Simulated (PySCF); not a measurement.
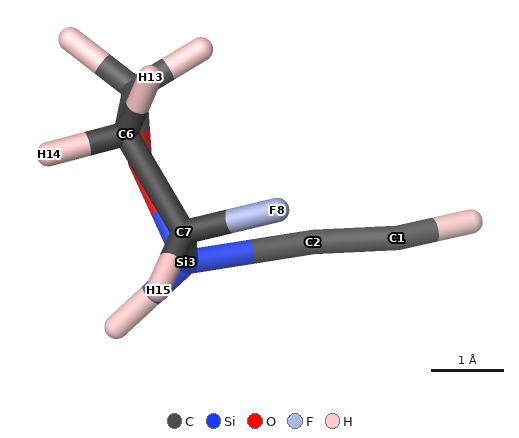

**Figure 1.** The structure (stick view, seen at a tilt; atoms are numbered from 1 in the order of the input).

C5H7FOSi: NMR shielding calculation

System: C5H7FOSi.
Method: GIAO PBE0/pcSseg-1 NMR shielding, non-relativistic, gas phase (PySCF 2.14.0).

The geometry comes from this level: GFN2-xTB, MD frame at 1000 fs, 300 K. It belongs to a series of runs on one base structure; here: MD frame at 1000 fs, 300 K. Figures and captions count atoms from 1; the log counts them from 0 in places.

## Input file
```
{"job": {"kind": "nmr", "xc": "PBE0", "basis": "pcSseg-1", "pop": false}, "charge": 0, "multiplicity": 1}
C      2.255400     1.211800     1.491300
C      1.633000     0.933100     0.513100
Si     0.774900     0.217800    -1.002700
O     -0.544500     1.133400    -1.005000
C     -1.686200     0.601500    -0.394100
C     -1.680700    -0.913700    -0.488600
C     -0.186600    -1.452700    -0.414800
F      0.069200    -1.758600     0.954100
H      2.713400     1.697800     2.382100
H      1.170100     0.347200    -2.368700
H     -2.638000     1.005300    -0.883000
H     -1.614200     0.983200     0.615300
H     -2.334400    -1.199700     0.302400
H     -2.069200    -1.270300    -1.488800
H      0.080400    -2.333200    -0.958800
```

The first line tells a small driver script what to run in PySCF; the rest is the geometry in Å.

Run on 1 CPU thread, shared host.

Command:
```bash
OMP_NUM_THREADS=1 python <driver script> task.json out
```

## Log
```
coarse grid: 13568 points
cycle   1  E = -658.4301113235  dE =  1.031e+00  |g| = 8.798e-01  |ddm| = 3.582e+00
cycle   2  E = -658.2320511914  dE =  1.981e-01  |g| = 1.374e+00  |ddm| = 2.055e+00
cycle   3  E = -658.5732672214  dE = -3.412e-01  |g| = 1.328e-01  |ddm| = 1.441e+00
cycle   4  E = -658.5762872985  dE = -3.020e-03  |g| = 6.664e-02  |ddm| = 1.831e-01
cycle   5  E = -658.5771244808  dE = -8.372e-04  |g| = 3.464e-02  |ddm| = 6.803e-02
cycle   6  E = -658.5774152538  dE = -2.908e-04  |g| = 5.882e-03  |ddm| = 2.584e-02
cycle   7  E = -658.5774228565  dE = -7.603e-06  |g| = 1.547e-03  |ddm| = 5.642e-03
final grid: 128384 points
cycle   8  E = -658.6452830126  dE = -3.039e-05  |g| = 1.090e-02  |ddm| = 2.797e-02
cycle   9  E = -658.6452555985  dE =  2.741e-05  |g| = 1.642e-02  |ddm| = 1.974e-02
cycle  10  E = -658.6453062260  dE = -5.063e-05  |g| = 1.188e-03  |ddm| = 1.229e-02
cycle  11  E = -658.6453064976  dE = -2.716e-07  |g| = 3.404e-04  |ddm| = 1.284e-03
cycle  12  E = -658.6453065159  dE = -1.835e-08  |g| = 1.944e-04  |ddm| = 3.790e-04
cycle  13  E = -658.6453065252  dE = -9.263e-09  |g| = 4.403e-05  |ddm| = 1.595e-04
cycle  14  E = -658.6453065256  dE = -4.404e-10  |g| = 7.478e-06  |ddm| = 4.238e-05
```

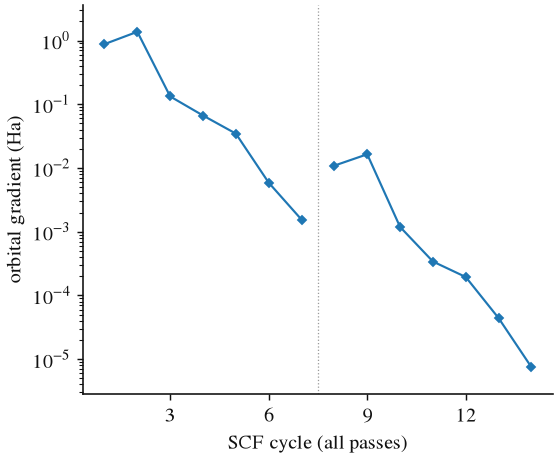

**Figure 2.** Convergence of the self-consistent field: orbital gradient against the SCF cycle. The dotted line marks the change from a coarse to the final integration grid. The first 7 cycles use a coarse grid, the final grid takes over at cycle 8, and the field converges after 14 cycles in all.

```
converged SCF energy = -658.6453065256

GIAO shielding tensors (ppm)
atom      isotropic    diamagn.    paramagn.     s11        s22        s33       span
  0 C       84.704     264.411    -179.707     -4.234     10.479    247.867    252.102
  1 C      100.157     261.263    -161.106     -0.886     14.174    287.183    288.068
  2 Si     358.119     879.792    -521.673    298.310    370.881    405.165    106.855
  3 O      283.665     395.878    -112.213    222.272    266.324    362.400    140.128
  4 C      113.818     244.478    -130.660     69.706    110.992    160.756     91.050
  5 C      143.288     249.981    -106.693    119.375    149.554    160.935     41.560
  6 C       82.617     248.387    -165.771     39.242     72.056    136.552     97.310
  7 F      397.473     475.754     -78.282    330.846    405.847    455.725    124.879
  8 H       27.899      30.367      -2.468     23.034     23.426     37.237     14.203
  9 H       26.302      28.215      -1.913     22.044     23.999     32.863     10.819
 10 H       26.409      26.973      -0.564     21.534     25.516     32.178     10.644
 11 H       27.055      31.076      -4.021     22.509     26.051     32.606     10.097
 12 H       29.710      30.063      -0.353     26.329     27.364     35.436      9.107
 13 H       28.947      28.385       0.562     23.744     27.174     35.923     12.178
 14 H       26.330      30.206      -3.876     23.657     25.881     29.452      5.796
```

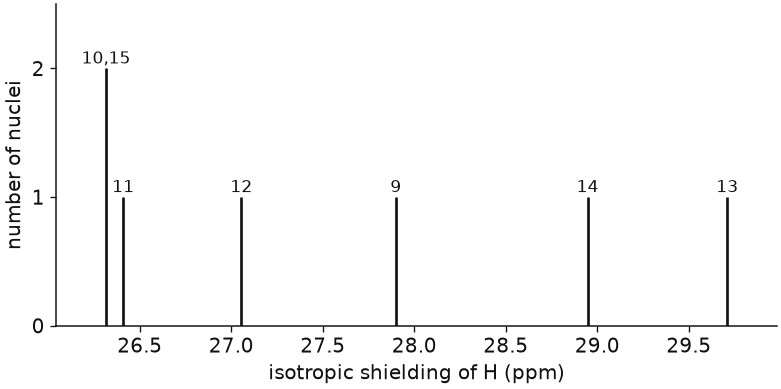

**Figure 3.** Isotropic shieldings of the hydrogen nuclei in this fixed geometry, labelled by atom number; shielding grows to the right, so chemical shift grows to the left. The least shielded is H10 (26.3 ppm), the most shielded H13 (29.7 ppm).

## Summary

| quantity | value |
| --- | --- |
| outcome | converged |
| total energy | −658.645307 hartree |
| HOMO | −7.74 eV |
| LUMO | −0.76 eV |
| dipole moment | 1.24 D |
| isotropic shielding, C | 82.6 to 143.3 ppm |
| isotropic shielding, Si | 358.1 ppm |
| isotropic shielding, O | 283.7 ppm |
| isotropic shielding, F | 397.5 ppm |
| isotropic shielding, H | 26.3 to 29.7 ppm |
| wall time | 68 s |
| peak memory | 0.84 GiB |

Hardware used: one thread of Intel Xeon at 2.5 GHz. The machine was shared with other jobs.
